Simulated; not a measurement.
## Nudged elastic band of PdC18 (part 2 of 2)

The same run, continued: PdC18 (slab, 19 atoms in the cell); DFT PBE, scalar-relativistic, plane waves, PAW, no spin polarisation; cutoff 420 eV, 2×2×1 k-mesh, Gaussian smearing of 0.02 eV. It belongs to a series of runs on one base structure; here: band between the two ends.

Geometry of the input (Å; fractional positions):
```
7.3980  0.0000  0.0000
-3.6990  6.4069  0.0000
0.0000  0.0000  12.0000
C  -0.0044  -0.0003  0.0794
C  0.2180  0.1094  0.0804
C  -0.0043  0.3329  0.0816
C  0.2184  0.4433  0.0817
C  -0.0039  0.6668  0.0805
C  0.2185  0.7765  0.0794
C  0.3285  -0.0008  0.0801
C  0.5511  0.1079  0.0849
C  0.3270  0.3324  0.0854
C  0.5508  0.4444  0.0943
C  0.3290  0.6663  0.0815
C  0.5517  0.7766  0.0815
C  0.6624  -0.0003  0.0815
C  0.8851  0.1100  0.0814
C  0.6633  0.3319  0.0942
C  0.8871  0.4439  0.0853
C  0.6630  0.6683  0.0849
C  0.8855  0.7770  0.0801
Pd 0.6076  0.3882  0.2642
```

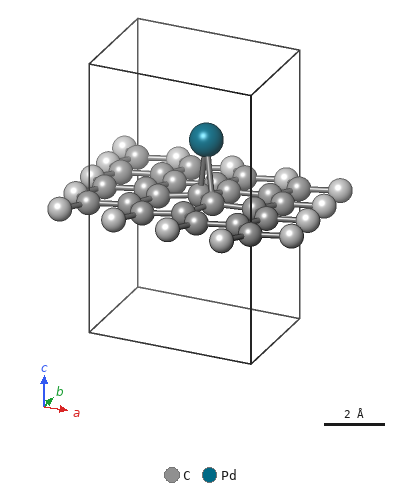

The input geometry (ball-and-stick view of the cell of the calculation, with the vacuum cut short, seen slightly off an axis; neighbours outside the cell are drawn fainter).

```
Free energy (F): -11486.787061 eV
Harris-Foulkes:  -11486.787061 eV  (|F-HF|=3.44e-9)
Internal energy: -11486.787061 eV  (E = F + TS)
E sigma→0 (E₀):  -11486.787061 eV
Fermi energy:    -0.020760 eV
--- Per-component energies (eV) ---
  E_band       = -1156.261253
  E_kinetic    = 2157.931754
  E_local      = -23195.075391  (includes V_loc(G=0)·N_el)
  E_nonlocal   = 713.017038
  E_hartree    = 10452.235725
  E_xc         = -1031.260738
  E_vxc        = -1279.174831  (∫ρ·V_xc dr)
  E_paw        = -5542.223300  (= ΣΔE_a)
  E_vpaw       = -457.434407  (= ΣTr[D̂ρ^β])
  E_aug_tail   = 0.000352  (compensation charges beyond the density's cutoff)
  E_ewald      = 4958.587499
  E_smearing   = -0.000000  (= −TS)
  E_closure    = -0.000000  (closes the sum)
  Σ components = -11486.787061   (vs F -11486.787061, Δ=0.00e0)
--- Forces (eV/Å), atoms counted from 1 ---
  atom   1  C      0.00081960     0.00027194     0.00005124
  atom   2  C      0.00116911    -0.00043000    -0.00058871
  atom   3  C     -0.00153913     0.00145544    -0.00061576
  atom   4  C     -0.00001037    -0.00068635    -0.00126983
  atom   5  C      0.00128255     0.00073241     0.00026371
[...]
  atom   6  C     -0.00045083    -0.00201930     0.00034696
  atom   7  C      0.00006740     0.00278177     0.00067342
  atom   8  C     -0.00063849    -0.00104906     0.00052915
  atom   9  C     -0.00109865     0.00067889    -0.00675826
  atom  10  C     -0.00188794    -0.00683294     0.00125348
  atom  11  C      0.00034854     0.00278070    -0.00052089
  atom  12  C     -0.00152109    -0.00146933     0.00069463
  atom  13  C      0.00079780     0.00189041     0.00001396
  atom  14  C      0.00043242    -0.00099553     0.00011970
  atom  15  C      0.00088193     0.00242066     0.00339404
  atom  16  C     -0.00151412    -0.00229600     0.00055102
  atom  17  C      0.00328800     0.00073550     0.00315490
  atom  18  C     -0.00153719     0.00011296    -0.00084549
  atom  19  Pd     0.00100402     0.00193029    -0.00048619
  max |Σ_I F_I| component: 1.06e-4 eV/Å
--- Band table (eV) ---
  k-point 0: bands = ["-83.3765", "-49.4934", "-49.1321", "-49.0009", "-19.7563", "-17.3685", "-17.1878", "-17.1441", "-17.1167", "-17.1017", "-17.0932", "-12.9253", "-12.8661", "-12.7843", "-12.7753", "-10.8046", "-10.7764", "-9.9544", "-9.9423", "-9.8876", "-9.8481", "-9.8040", "-9.8002", "-7.9927", "-6.1260", "-6.1029", "-6.0422", "-6.0017", "-5.9484", "-5.9383", "-5.5571", "-5.1434", "-4.9648", "-4.8370", "-4.7936", "-4.7923", "-3.3978", "-3.1400", "-2.2320", "-1.9153", "-1.7791", "-1.6284", "-1.6188", "-0.1673", "-0.1106", "0.0691", "0.0876", "0.7940", "3.3145", "4.0875", "4.1047", "4.2188", "4.6188", "4.6646", "4.7280", "4.7791", "4.8556", "5.0904", "5.1311", "6.1004", "6.1056", "6.2106", "6.8717", "7.0288"]
  k-point 1: bands = ["-83.3765", "-49.4933", "-49.1321", "-49.0009", "-19.1625", "-19.0417", "-17.8298", "-17.7834", "-15.4070", "-15.3283", "-15.2958", "-15.2665", "-14.5345", "-13.4089", "-11.7084", "-11.6954", "-11.6069", "-11.6068", "-8.4011", "-8.3139", "-8.2453", "-8.2069", "-8.0778", "-8.0634", "-7.3840", "-7.0588", "-6.6969", "-6.5743", "-6.5532", "-5.7497", "-5.6784", "-5.5483", "-5.4271", "-4.5410", "-4.4434", "-3.6418", "-3.2960", "-3.0921", "-2.8821", "-2.6906", "-1.7424", "-1.6477", "-1.6257", "-1.3260", "-1.2400", "0.8654", "1.5679", "2.2787", "2.3421", "2.3544", "2.3867", "3.0935", "4.1557", "4.2985", "4.4893", "4.8247", "5.0979", "5.2046", "6.0553", "6.1055", "6.1889", "6.2121", "6.8332", "6.9160"]
  k-point 2: bands = ["-83.3765", "-49.4933", "-49.1321", "-49.0009", "-19.1590", "-19.0474", "-17.8432", "-17.7647", "-15.4088", "-15.3347", "-15.3052", "-15.2542", "-14.4938", "-13.5022", "-11.7110", "-11.6686", "-11.5976", "-11.5748", "-8.3828", "-8.3338", "-8.2782", "-8.1983", "-8.0017", "-7.9498", "-7.3892", "-7.0709", "-6.7195", "-6.6602", "-6.6242", "-5.8199", "-5.6536", "-5.6214", "-5.5462", "-4.4132", "-4.3066", "-3.6242", "-3.3744", "-3.0841", "-2.8619", "-2.6438", "-1.7220", "-1.6735", "-1.5396", "-1.3906", "-1.2118", "0.8275", "1.5032", "2.2348", "2.3213", "2.3469", "2.4408", "3.1323", "4.1561", "4.2675", "4.5006", "4.8356", "5.0930", "5.2099", "6.0438", "6.1442", "6.1681", "6.2509", "6.8221", "6.9147"]
  k-point 3: bands = ["-83.3765", "-49.4933", "-49.1321", "-49.0009", "-19.1588", "-19.0476", "-17.8432", "-17.7647", "-15.4083", "-15.3351", "-15.3052", "-15.2543", "-14.4935", "-13.5029", "-11.7103", "-11.6684", "-11.5978", "-11.5749", "-8.3824", "-8.3339", "-8.2784", "-8.1987", "-8.0008", "-7.9492", "-7.3895", "-7.0712", "-6.7204", "-6.6608", "-6.6239", "-5.8205", "-5.6528", "-5.6213", "-5.5470", "-4.4119", "-4.3063", "-3.6254", "-3.3747", "-3.0844", "-2.8612", "-2.6435", "-1.7224", "-1.6739", "-1.5377", "-1.3900", "-1.2128", "0.8268", "1.5038", "2.2342", "2.3209", "2.3472", "2.4407", "3.1331", "4.1561", "4.2668", "4.5007", "4.8357", "5.0931", "5.2099", "6.0442", "6.1442", "6.1673", "6.2507", "6.8220", "6.9148"]
this run last wrote the band of iteration 22 to [file]
--- NEB band (6 images, 22 band iterations, 705 SCF iterations) ---
  forward barrier  = 0.040249 eV
  backward barrier = -0.000088 eV
  lagrangian_above_aufbau_ev (what the smearing adds, to first order; not taken off the barriers): saddle image -0.000000 eV, end points -0.000014 and -0.000000 eV
  climbing image's point = of an order that was not read
  energies are F+E_penalty+E_count in eV, relative to image 0
  image     s (Å)  Δ vs image 0  max|band force component| (eV/Å)
      0    0.0000      0.000000                                 —
      1    0.3069      0.021563                          3.797e-3
  *   2    0.6137      0.040249                          6.829e-3
      3    0.9396      0.021039                          4.234e-2
      4    1.2653      0.020213                          1.243e-2
      5    1.5910      0.040336                                 —
  climbing-image geometry (image 2):
  cell:  # Å, volume = 568.7750 Å³
    - [7.398, 0.0, 0.0]
    - [-3.699, 6.406856, 0.0]
    - [0.0, 0.0, 12.0]
  atoms:
    - { symbol: C, position: [-0.0003687038852504955, 0.00312857941940912, 0.08113282659603611] }
    - { symbol: C, position: [0.2206085090355045, 0.11163166853000031, 0.08271979909326255] }
    - { symbol: C, position: [-0.0002824351417327897, 0.3366606841673392, 0.08360570660787917] }
    - { symbol: C, position: [0.22028001128825228, 0.4465359841155473, 0.08475013791312547] }
    - { symbol: C, position: [-0.00040516641466276093, 0.6696425706131437, 0.08109337565247636] }
    - { symbol: C, position: [0.22105965413412842, 0.7793580866483841, 0.07902593278593636] }
    - { symbol: C, position: [0.33265281746048125, 0.0025618668333544747, 0.0790082049734293] }
    - { symbol: C, position: [0.5537696935139576, 0.11162079620118259, 0.08267121616296888] }
    - { symbol: C, position: [0.3310503428560121, 0.33550443101622457, 0.08973957647700949] }
    - { symbol: C, position: [0.5554431783098779, 0.44813385513462384, 0.0901332269274317] }
    - { symbol: C, position: [0.33279221279878185, 0.6696250094635882, 0.08113096642847142] }
    - { symbol: C, position: [0.5545921847377953, 0.7800166773803396, 0.08024227101709958] }
    - { symbol: C, position: [0.6662394309536824, 0.0031265421513422256, 0.08111243215711822] }
    - { symbol: C, position: [0.8878579600095138, 0.11296976083771207, 0.08261281711362] }
    - { symbol: C, position: [0.6672133646635359, 0.335498896766537, 0.08967048246718196] }
    - { symbol: C, position: [0.8890523216611517, 0.4465494393475606, 0.0846889639335017] }
    - { symbol: C, position: [0.6676715683485629, 0.6726060477570894, 0.08224795185517694] }
    - { symbol: C, position: [0.8881838269371782, 0.7800203272424157, 0.08022426226773799] }
    - { symbol: Pd, position: [0.5256930907332305, 0.3870305303742057, 0.2616894595705365] }
```

**The last band as extended XYZ (Å, eV, eV/Å)**
```
19
Lattice="7.3980 0.0000 0.0000 -3.6990 6.4069 0.0000 0.0000 0.0000 12.0000" Properties=species:S:1:pos:R:3:forces:R:3 image=0 energy=-11486.82731
C    -0.0317   -0.0016    0.9527   -0.0171  -0.0093   0.0030
C     1.2079    0.7011    0.9651    0.0149   0.0079  -0.0057
C    -1.2632    2.1331    0.9797   -0.0278   0.0030   0.0052
C    -0.0243    2.8402    0.9805    0.0141   0.0107   0.0008
C    -2.4958    4.2723    0.9654   -0.0067   0.0040  -0.0127
C    -1.2560    4.9752    0.9531    0.0099  -0.0015   0.0037
C     2.4330   -0.0049    0.9615   -0.0157  -0.0039   0.0056
C     3.6777    0.6914    1.0189    0.0113  -0.0005   0.0025
C     1.1893    2.1298    1.0245   -0.0129  -0.0153  -0.0067
C     2.4307    2.8473    1.1314    0.0092  -0.0059  -0.0050
C    -0.0308    4.2689    0.9775   -0.0143  -0.0030   0.0004
C     1.2088    4.9756    0.9785    0.0076   0.0098  -0.0016
C     4.9014   -0.0022    0.9781   -0.0083  -0.0064  -0.0034
C     6.1410    0.7046    0.9767    0.0129  -0.0017   0.0018
C     3.6792    2.1262    1.1309    0.0034   0.0054  -0.0078
C     4.9208    2.8439    1.0236    0.0173  -0.0070  -0.0003
C     2.4325    4.2820    1.0193   -0.0138   0.0038   0.0005
C     3.6771    4.9783    0.9615    0.0182   0.0110   0.0063
Pd    3.0593    2.4874    3.1708   -0.0023  -0.0010   0.0136
19
Lattice="7.3980 0.0000 0.0000 -3.6990 6.4069 0.0000 0.0000 0.0000 12.0000" Properties=species:S:1:pos:R:3:forces:R:3 image=1 energy=-11486.80575
C    -0.0222    0.0093    0.9635   -0.0086  -0.0013  -0.0036
C     1.2135    0.7071    0.9769   -0.0024   0.0014  -0.0065
C    -1.2551    2.1460    0.9966   -0.0086  -0.0017  -0.0028
C    -0.0235    2.8496    0.9936   -0.0008   0.0007  -0.0083
C    -2.4869    4.2821    0.9740   -0.0089  -0.0005  -0.0005
C    -1.2513    4.9834    0.9504   -0.0012   0.0012   0.0004
C     2.4435    0.0064    0.9516   -0.0089  -0.0015   0.0006
C     3.6802    0.7026    1.0067   -0.0013   0.0014   0.0048
C     1.1972    2.1405    1.0404   -0.0082  -0.0013  -0.0125
C     2.4387    2.8592    1.0990   -0.0039   0.0008   0.0060
C    -0.0218    4.2799    0.9729   -0.0085  -0.0016  -0.0007
C     1.2132    4.9859    0.9693   -0.0016   0.0006   0.0010
C     4.9098    0.0105    0.9793   -0.0090  -0.0006   0.0009
C     6.1458    0.7135    0.9880   -0.0020   0.0006  -0.0015
C     3.6860    2.1382    1.1148   -0.0080  -0.0018   0.0132
C     4.9234    2.8513    1.0320   -0.0014   0.0006   0.0038
C     2.4431    4.2971    0.9971   -0.0091  -0.0016   0.0024
C     3.6815    4.9872    0.9605   -0.0006   0.0004  -0.0010
Pd    2.7574    2.4828    3.1533    0.0932   0.0044   0.0043
19
Lattice="7.3980 0.0000 0.0000 -3.6990 6.4069 0.0000 0.0000 0.0000 12.0000" Properties=species:S:1:pos:R:3:forces:R:3 image=2 energy=-11486.78706
C    -0.0143    0.0200    0.9736    0.0008   0.0003   0.0001
C     1.2191    0.7152    0.9926    0.0012  -0.0004  -0.0006
C    -1.2474    2.1569    1.0033   -0.0015   0.0015  -0.0006
C    -0.0221    2.8609    1.0170    0.0000  -0.0007  -0.0013
C    -2.4800    4.2903    0.9731    0.0013   0.0007   0.0003
C    -1.2474    4.9932    0.9483   -0.0005  -0.0020   0.0003
C     2.4515    0.0164    0.9481    0.0001   0.0028   0.0007
C     3.6839    0.7151    0.9921   -0.0006  -0.0010   0.0005
C     1.2081    2.1495    1.0769   -0.0011   0.0007  -0.0068
C     2.4515    2.8711    1.0816   -0.0019  -0.0068   0.0013
C    -0.0149    4.2902    0.9736    0.0003   0.0028  -0.0005
C     1.2176    4.9975    0.9629   -0.0015  -0.0015   0.0007
C     4.9173    0.0200    0.9733    0.0008   0.0019   0.0000
C     6.1505    0.7238    0.9914    0.0004  -0.0010   0.0001
C     3.6950    2.1495    1.0760    0.0009   0.0024   0.0034
C     4.9254    2.8610    1.0163   -0.0015  -0.0023   0.0006
C     2.4515    4.3093    0.9870    0.0033   0.0007   0.0032
C     3.6855    4.9975    0.9627   -0.0015   0.0001  -0.0008
Pd    2.4575    2.4796    3.1403    0.0010   0.0019  -0.0005
19
Lattice="7.3980 0.0000 0.0000 -3.6990 6.4069 0.0000 0.0000 0.0000 12.0000" Properties=species:S:1:pos:R:3:forces:R:3 image=3 energy=-11486.80627
C    -0.0059    0.0302    0.9780    0.0315  -0.0197  -0.0081
C     1.2245    0.7215    1.0061   -0.0131   0.0163  -0.0011
C    -1.2394    2.1654    0.9954    0.0373  -0.0128  -0.0032
C    -0.0193    2.8705    1.0312   -0.0023   0.0111  -0.0019
C    -2.4724    4.2992    0.9698    0.0228  -0.0083   0.0031
C    -1.2421    5.0026    0.9476   -0.0116   0.0021   0.0037
C     2.4602    0.0257    0.9492    0.0333   0.0043   0.0020
C     3.6910    0.7267    0.9739   -0.0354  -0.0042  -0.0102
C     1.2183    2.1577    1.1132    0.0112  -0.0004  -0.0007
C     2.4661    2.8791    1.0932   -0.0332  -0.0026   0.0196
C    -0.0072    4.3015    0.9714    0.0142  -0.0151  -0.0030
C     1.2229    5.0064    0.9552   -0.0179   0.0194  -0.0029
C     4.9256    0.0289    0.9587    0.0476  -0.0089   0.0044
C     6.1568    0.7327    0.9850   -0.0309   0.0099   0.0028
C     3.7063    2.1601    1.0368    0.0385  -0.0105  -0.0112
C     4.9277    2.8685    0.9914   -0.0142   0.0261  -0.0159
C     2.4606    4.3171    0.9901    0.0420  -0.0170   0.0175
C     3.6916    5.0054    0.9656   -0.0306   0.0061  -0.0020
Pd    2.1384    2.5023    3.1482   -0.0891   0.0042   0.0067
19
Lattice="7.3980 0.0000 0.0000 -3.6990 6.4069 0.0000 0.0000 0.0000 12.0000" Properties=species:S:1:pos:R:3:forces:R:3 image=4 energy=-11486.80710
C    -0.0034    0.0193    0.9917    0.0032   0.0077  -0.0027
C     1.2170    0.7224    1.0282    0.0057  -0.0033   0.0023
C    -1.2360    2.1548    0.9742    0.0009   0.0115   0.0009
C    -0.0221    2.8735    1.0028   -0.0012   0.0003   0.0054
C    -2.4710    4.2909    0.9679    0.0008   0.0114  -0.0001
C    -1.2470    5.0039    0.9456    0.0001  -0.0012   0.0004
C     2.4625    0.0178    0.9692    0.0009   0.0074  -0.0016
C     3.6878    0.7299    0.9549    0.0056  -0.0028  -0.0003
C     1.2184    2.1509    1.1125    0.0034   0.0038   0.0068
C     2.4666    2.8704    1.0958   -0.0009   0.0071   0.0074
C    -0.0065    4.2927    0.9469    0.0012   0.0100   0.0013
C     1.2153    5.0073    0.9714    0.0014   0.0031  -0.0059
C     4.9278    0.0197    0.9578    0.0053   0.0134  -0.0033
C     6.1526    0.7328    0.9828   -0.0028  -0.0040  -0.0015
C     3.7095    2.1477    0.9919    0.0027   0.0169   0.0094
C     4.9210    2.8683    0.9639   -0.0021  -0.0029   0.0013
C     2.4647    4.3048    1.0347    0.0158   0.0124  -0.0146
C     3.6889    5.0073    0.9880    0.0012  -0.0070  -0.0080
Pd    1.9732    2.7713    3.1498   -0.0410  -0.0838   0.0030
19
Lattice="7.3980 0.0000 0.0000 -3.6990 6.4069 0.0000 0.0000 0.0000 12.0000" Properties=species:S:1:pos:R:3:forces:R:3 image=5 energy=-11486.78697
C    -0.0218    0.0126    0.9970    0.0118  -0.0068  -0.0005
C     1.2009    0.7220    1.0101   -0.0231  -0.0121   0.0034
C    -1.2559    2.1491    0.9696    0.0079   0.0006   0.0003
C    -0.0370    2.8699    0.9884    0.0003  -0.0215  -0.0015
C    -2.4898    4.2850    0.9682    0.0243   0.0177   0.0003
C    -1.2645    5.0013    0.9443   -0.0120   0.0069  -0.0016
C     2.4422    0.0137    0.9682   -0.0032  -0.0299   0.0003
C     3.6706    0.7273    0.9591    0.0101  -0.0072  -0.0016
C     1.1999    2.1428    1.0703   -0.0205   0.0069   0.0027
C     2.4461    2.8590    1.0757   -0.0034   0.0020   0.0091
C    -0.0260    4.2862    0.9452   -0.0052   0.0030  -0.0046
C     1.1951    5.0040    0.9884    0.0188   0.0105  -0.0015
C     4.9089    0.0131    0.9696    0.0034  -0.0072   0.0003
C     6.1351    0.7291    0.9866   -0.0030   0.0017  -0.0002
C     3.6916    2.1399    0.9835    0.0050  -0.0029  -0.0071
C     4.9044    2.8643    0.9591    0.0112  -0.0051  -0.0016
C     2.4432    4.2963    1.0703   -0.0162   0.0143   0.0027
C     3.6742    5.0059    1.0101   -0.0011   0.0260   0.0034
Pd    2.1177    3.0486    3.1362   -0.0051   0.0030  -0.0023
```

**Key numbers**

- outcome: converged
- highest image above the start: 0.040 eV
- highest image above the end: 0.000 eV
- electrons treated: 90
- wall time: 12 min
- peak memory: 0.93 GiB

**Remarks**

The k-point mesh may be coarse for a cell of this size, so the results may not be converged. Whether the highest image is a saddle point, and of what order, was not checked.

Hardware used: one thread of Arm Neoverse V1. The host was shared, and the program was a development build.
